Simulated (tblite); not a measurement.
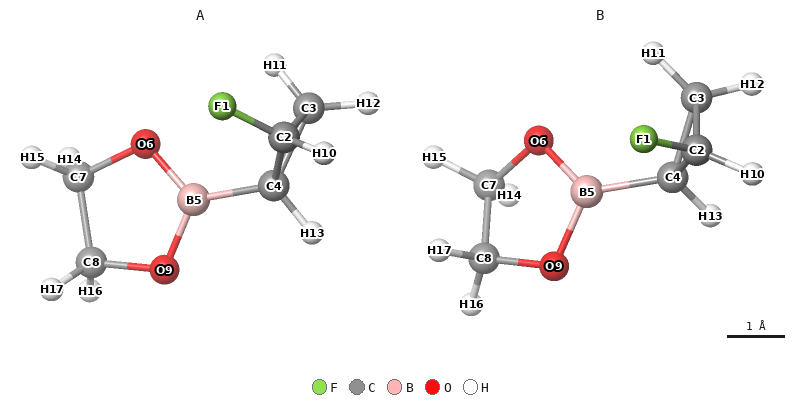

Two geometries of C5H8BFO2, drawn at one scale. One is the start of a relaxation, the other its converged end. Style: ball-and-stick. Shown from a free direction.

All numbers below come from GFN2-xTB geometry optimisation, gas phase in tblite 0.8.0. 

**Which one is relaxed?**

Structure A is the relaxed one. The energy falls by 87.4 kJ/mol in 109 geometry steps. The largest move after the best rigid fit is that of H14, 1.04 Å. By element the largest moves are H 1.04 Å, F 0.84 Å, C 0.47 Å, O 0.36 Å, B 0.29 Å. Some distances before and after: B5–O6 1.466 → 1.363 Å, B5–O9 1.457 → 1.366 Å, C2–H10 1.126 → 1.084 Å, C7–C8 1.507 → 1.548 Å. Bond angles that change, for instance: F1–C2–H10 117.7° → 109.3°, C4–C2–H10 112.3° → 120.4°, C7–C8–H17 106.0° → 112.4°. Cost: 0.56 s on 1 thread of Arm Neoverse V2 (shared host).
